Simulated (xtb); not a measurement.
# GFN2-xTB (ALPB benzaldehyde) run of CH6B2ClN (SMILES CBB(N)Cl)

What is the bond dissociation energy of CH6B2ClN at GFN2-xTB (ALPB benzaldehyde)? 

Program for the calculation: xtb 6.7.1 later snapshot.

1 further run of the same task is left out (set aside as unsound or not needed).

## 1. The molecule

The species is CH6B2ClN (11 atoms), meant as a singlet with charge 0. SMILES: `CBB(N)Cl`. The coordinates come from a GFN2-xTB relaxation. This is one conformer, not always the lowest. The run starts from this shape.

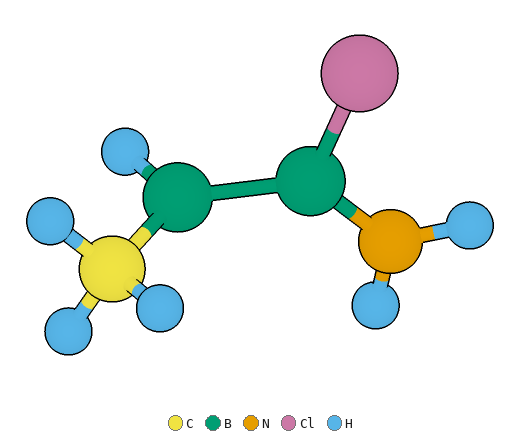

Viewed from a chosen angle; carbon yellow, boron teal, nitrogen amber, chlorine pink, hydrogen blue.

## 2. A structure relaxation at GFN2-xTB (ALPB benzaldehyde)

The input, geom.xyz:

```xyz
11
CH6B2ClN
C     -1.01236000     0.84642000     1.20340000
B     -0.54759000     0.60496000    -0.28332000
B      0.83725000    -0.22109000    -0.68789000
N      0.99400000    -1.57752000    -0.93498000
Cl     2.32521000     0.71600000    -0.83605000
H     -1.11960000     1.91253000     1.40246000
H     -0.36227000     0.42843000     1.96733000
H     -2.00852000     0.42594000     1.34710000
H     -1.22626000     1.10310000    -1.10488000
H      0.24198000    -2.24393000    -0.89304000
H      1.87816000    -1.99485000    -1.18012000
```

Run with:

```
xtb geom.xyz --gfn2 --alpb benzaldehyde -o > out.txt
```

What it wrote:

```text
* xtb version 6.7.1
   ID    Z sym.   atoms
    1    6 C      1
    2    5 B      2, 3
    3    7 N      4
    4   17 Cl     5
    5    1 H      6-11

           -------------------------------------------------
          |                Calculation Setup                |
           -------------------------------------------------

          program call               : xtb geom.xyz --gfn2 --alpb benzaldehyde -o
          coordinate file            : geom.xyz
          omp threads                :                     1

           -------------------------------------------------
          |                 G F N 2 - x T B                 |
           -------------------------------------------------

      * Hamiltonian:
        H0-scaling (s, p, d)           1.850000    2.230000    2.230000
        zeta-weighting                 0.500000
      * Dispersion:
        s8                             2.700000
        a1                             0.520000
        a2                             5.000000
        s9                             5.000000
      * Repulsion:
        kExp                           1.500000    1.000000
        rExp                           1.000000
      * Coulomb:
        alpha                          2.000000
        third order                    shell-resolved
        anisotropic                    true
        a3                             3.000000
        a5                             4.000000
        cn-shift                       1.200000
        cn-exp                         4.000000
        max-rad                        5.000000

      * Solvation model:               ALPB
        Solvent                        benzaldehyde
        Parameter file                 internal GFN2-xTB/ALPB
        Dielectric constant                1.8220E+01
        Reference state                gsolv [1 M gas/solution]
        Free energy shift                  2.2608E-03 Eh       1.4187E+00 kcal/mol
        Temperature                        2.9815E+02 K
        Density                            1.0400E+00 kg/L
        Solvent mass                       1.0612E+02 g/mol
        Interaction kernel             P16
        Born radius scaling (c1)           1.8187E+00
        Born radii integrator          GBOBC
        Born offset                        0.0000E+00 a0       0.0000E+00 AA
        H-bond correction              true
        Ion screening                  false
        Surface tension                    1.0000E-05 Eh       1.5569E+01 dyn/cm
        Grid points                               230 per atom

          ...................................................
          :                      SETUP                      :
          :.................................................:
          :  # basis functions                  32          :
          :  # atomic orbitals                  31          :
          :  # shells                           17          :
          :  # electrons                        28          :
          :  max. iterations                   250          :
          :  Hamiltonian                  GFN2-xTB          :
          :  restarted?                      false          :
          :  GBSA solvation                   true          :
          :  PC potential                    false          :
          :  electronic temp.          300.0000000     K    :
          :  accuracy                    1.0000000          :
          :  -> integral cutoff          0.2500000E+02      :
          :  -> integral neglect         0.1000000E-07      :
          :  -> SCF convergence          0.1000000E-05 Eh   :
          :  -> wf. convergence          0.1000000E-03 e    :
          :  Broyden damping             0.4000000          :
          :  net charge                          0          :
          :  unpaired electrons                  0          :
          ...................................................

 iter      E             dE          RMSdq      gap      omega  full diag
   1    -15.1992975 -0.151993E+02  0.928E+00    3.34       0.0  T
   2    -15.3092172 -0.109920E+00  0.605E+00    3.09       1.0  T
   3    -15.2988065  0.104107E-01  0.227E+00    3.38       1.0  T
[... 10 lines of this table left out ...]
  14    -15.3285647  0.220428E-08  0.594E-04    3.45      50.8  T

   *** convergence criteria satisfied after 14 iterations ***

         #    Occupation            Energy/Eh            Energy/eV
      -------------------------------------------------------------
         1        2.0000           -1.0211019             -27.7856
       ...           ...                  ...                  ...
         8        2.0000           -0.4596234             -12.5070
         9        2.0000           -0.4487666             -12.2116
        10        2.0000           -0.4408217             -11.9954
[... 8 lines of this table left out ...]
        19                          0.0548946               1.4938
       ...                                ...                  ...
        31                          0.5335078              14.5175
      -------------------------------------------------------------
                  HL-Gap            0.1266842 Eh            3.4473 eV
             Fermi-level           -0.3101907 Eh           -8.4407 eV

[... 12 lines left out ...]
         :: total energy             -15.180130815281 Eh    ::
[... 38 lines left out ...]
          :   energy convergence         0.5000000E-05 Eh   :
          :   grad. convergence          0.1000000E-02 Eh/α :
[... 26 lines left out ...]
 * total energy  :   -15.1801308 Eh     change       -0.3603924E-08 Eh
[... 16 lines left out ...]
 * total energy  :   -15.1801975 Eh     change       -0.6669820E-04 Eh
[... 16 lines left out ...]
 * total energy  :   -15.1802503 Eh     change       -0.5278843E-04 Eh
[... 16 lines left out ...]
 * total energy  :   -15.1802565 Eh     change       -0.6148821E-05 Eh
[... 18 lines left out ...]
 * total energy  :   -15.1802598 Eh     change       -0.3335072E-05 Eh
[... 4 lines left out ...]
   *** GEOMETRY OPTIMIZATION CONVERGED AFTER 5 ITERATIONS ***
[... 2 lines left out ...]
 total energy gain   :        -0.0001290 Eh       -0.0809 kcal/mol
[... 15 lines left out ...]
 final structure:
[... 37 lines left out ...]
          |                Final Singlepoint                |
[... 18 lines left out ...]
          :  -> SCF convergence          0.1000000E-05 Eh   :
          :  -> wf. convergence          0.1000000E-03 e    :
[... 10 lines left out ...]
   *** convergence criteria satisfied after 3 iterations ***
[... 25 lines left out ...]
         :::::::::::::::::::::::::::::::::::::::::::::::::::::
         ::                     SUMMARY                     ::
         :::::::::::::::::::::::::::::::::::::::::::::::::::::
         :: total energy             -15.180259789628 Eh    ::
         :: w/o Gsasa/hb/shift       -15.172176379781 Eh    ::
         :: gradient norm              0.000682780113 Eh/a0 ::
         :: HOMO-LUMO gap              3.451624832835 eV    ::
         ::.................................................::
         :: SCC energy               -15.328331465348 Eh    ::
         :: -> isotropic ES            0.055666528696 Eh    ::
         :: -> anisotropic ES          0.003308748456 Eh    ::
         :: -> anisotropic XC          0.000999258543 Eh    ::
         :: -> dispersion             -0.005316054532 Eh    ::
         :: -> Gsolv                  -0.011562821226 Eh    ::
         ::    -> Gelec               -0.003479411379 Eh    ::
         ::    -> Gsasa               -0.009687358464 Eh    ::
         ::    -> Ghb                 -0.000656873551 Eh    ::
         ::    -> Gshift               0.002260822168 Eh    ::
         :: repulsion energy           0.148071675721 Eh    ::
         :: add. restraining           0.000000000000 Eh    ::
         :: total charge              -0.000000000000 e     ::
         :::::::::::::::::::::::::::::::::::::::::::::::::::::

           -------------------------------------------------
          |                Property Printout                |
           -------------------------------------------------

    * Orbital Energies and Occupations

         #    Occupation            Energy/Eh            Energy/eV
      -------------------------------------------------------------
         1        2.0000           -1.0202155             -27.7615
         2        2.0000           -0.6033771             -16.4187
         3        2.0000           -0.5701394             -15.5143
[... 21 lines of this table left out ...]
        25                          0.2079163               5.6577
       ...                                ...                  ...
        31                          0.5387997              14.6615
      -------------------------------------------------------------
                  HL-Gap            0.1268449 Eh            3.4516 eV
             Fermi-level           -0.3106172 Eh           -8.4523 eV

     #   Z          covCN         q      C6AA      α(0)
     1   6          3.673    -0.192    24.534     7.099
     2   5          2.797     0.186    18.480     7.184
     3   5          2.619     0.279    17.660     7.110
[... 7 lines of this table left out ...]
    11   1          0.860     0.188     1.172     1.696

 Mol. C6AA /au·bohr⁶  :       1470.894684
 Mol. C8AA /au·bohr⁸  :      41876.723754
 Mol. α(0) /au        :         59.664496

Wiberg/Mayer (AO) data.
largest (>0.10) Wiberg bond orders for each atom

 ---------------------------------------------------------------------------
     #   Z sym  total        # sym  WBO       # sym  WBO       # sym  WBO
 ---------------------------------------------------------------------------
     1   6      3.977 --     2      1.059     7      0.990     6      0.954
                             8      0.950
     2   5      3.166 --     1      1.059     3      1.006     9      0.964
     3   5      3.369 --     4      1.433     2      1.006     5      0.894
     4   7      3.398 --     3      1.433    10      0.951    11      0.945
[... 6 lines of this table left out ...]
    11   1      0.965 --     4      0.945
 ---------------------------------------------------------------------------

Topologies differ in total number of bonds
Writing topology from bond orders to xtbtopo.mol

molecular dipole:
                 x           y           z       tot (Debye)
 q only:       -0.979      -1.190       0.106
   full:       -0.864      -1.186       0.176       3.756
molecular quadrupole (traceless):
                xx          xy          yy          xz          yz          zz
 q only:       -6.245      -4.864       5.230       1.561       3.667       1.015
  q+dip:       -6.166      -6.829       5.785       0.671       4.392       0.381
   full:       -6.400      -4.956       6.151       0.829       4.274       0.248

           -------------------------------------------------
          |                Geometry Summary                 |
           -------------------------------------------------

      molecular mass/u    :       89.1400773
   center of mass at/Å    :        0.9520534       0.1979625      -0.4225347
  moments of inertia/u·Å² :        0.9504154E+02   0.2109303E+03   0.2818836E+03
rotational constants/cm⁻¹ :        0.1773712E+00   0.7992041E-01   0.5980352E-01

 * 10 selected distances

     #   Z          #   Z                                           value/Å
     1   6          2   5                                         1.5773733
     2   5          3   5                                         1.6652807
     3   5          4   7                                         1.3821058
     3   5          5  17                                         1.7880193 (max)
     1   6          6   1                                         1.0901605
     1   6          7   1                                         1.0870422
     1   6          8   1                                         1.0904188
     2   5          9   1                                         1.1778125
     4   7         10   1                                         1.0058088 (min)
     4   7         11   1                                         1.0082292

 * 7 distinct bonds (by element types)

   Z      Z             #   av. dist./Å        max./Å        min./Å
   1 H    5 B           1     1.1778125     1.1778125     1.1778125
   5 B    5 B           1     1.6652807     1.6652807     1.6652807
   1 H    6 C           3     1.0892072     1.0904188     1.0870422
   5 B    6 C           1     1.5773733     1.5773733     1.5773733
   1 H    7 N           2     1.0070190     1.0082292     1.0058088
   5 B    7 N           1     1.3821058     1.3821058     1.3821058
   5 B   17 Cl          1     1.7880193     1.7880193     1.7880193

optimized geometry written to: xtbopt.xyz

           -------------------------------------------------
          | TOTAL ENERGY              -15.180259789628 Eh   |
          | GRADIENT NORM               0.000682780113 Eh/α |
          | HOMO-LUMO GAP               3.451624832835 eV   |
           -------------------------------------------------

------------------------------------------------------------------------
------------------------------------------------------------------------
 total:
 * wall-time:     0 d,  0 h,  0 min,  0.031 sec
 *  cpu-time:     0 d,  0 h,  0 min,  0.030 sec
 * ratio c/w:     1.000 speedup
 SCF:
 * wall-time:     0 d,  0 h,  0 min,  0.005 sec
 *  cpu-time:     0 d,  0 h,  0 min,  0.005 sec
 * ratio c/w:     1.000 speedup
 ANC optimizer:
 * wall-time:     0 d,  0 h,  0 min,  0.020 sec
 *  cpu-time:     0 d,  0 h,  0 min,  0.020 sec
 * ratio c/w:     0.999 speedup
```

Standard error:

```text
normal termination of xtb
```

It also wrote xtbopt.xyz:

```text
11
 energy: -15.180259789628 gnorm: 0.000682780113 xtb: 6.7.1
C           -1.01493279705544        0.84343395666424        1.20407742444371
B           -0.55030959342796        0.60698423042125       -0.28465454481752
B            0.83149376985488       -0.22838604152671       -0.69200601223725
N            0.99602483702740       -1.57941388342564       -0.93256661747816
Cl           2.33211347100758        0.73117335365708       -0.84820732231535
H           -1.11062312184311        1.91016922116238        1.40747103452005
H           -0.36910175800031        0.41525707683267        1.96646012703739
H           -2.01531811949658        0.43354228747036        1.34631282718850
H           -1.22492192699132        1.11360876199513       -1.10652543165970
H            0.24586371876805       -2.24760845330211       -0.88331842149182
H            1.87971152015681       -1.99877050994866       -1.17703306318984
```

Run time: 0.042 s. Hardware: 1 thread of Arm Neoverse V2, shared host.

Step by step:

```
step  energy from the first frame kept (eV)
   0                                 0.0000
   1                                -0.0018
   2                                -0.0033
   3                                -0.0034
   4                                -0.0035
```

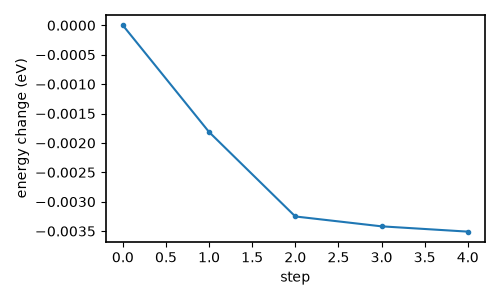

Energy along the run.

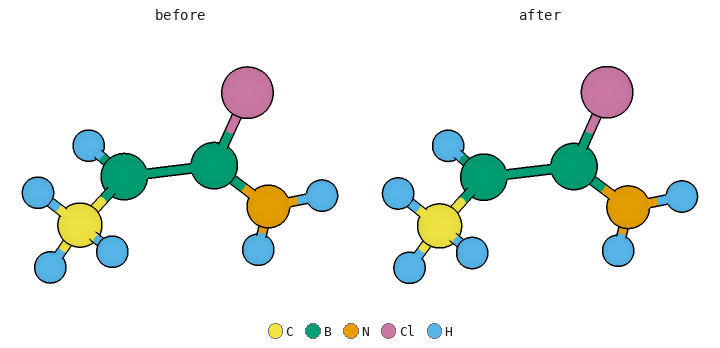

Before and after, at one scale.

After the run. Bond lengths: C1–B2 1.577 Å, B2–B3 1.665 Å, B3–N4 1.382 Å, B3–Cl5 1.788 Å, C1–H6 1.090 Å, C1–H7 1.087 Å, C1–H8 1.090 Å, B2–H9 1.178 Å, N4–H10 1.006 Å, N4–H11 1.008 Å. Some angles: C1–B2–B3 123.4°, B2–B3–N4 129.2°, B2–B3–Cl5 116.7°, N4–B3–Cl5 114.2°, C1–B2–H9 115.2°, B3–B2–H9 121.4°, B2–C1–H6 110.4°, B2–C1–H7 115.3°, B2–C1–H8 109.7°, B3–N4–H10 123.5°.

(Part 1 of 3 ends here.)
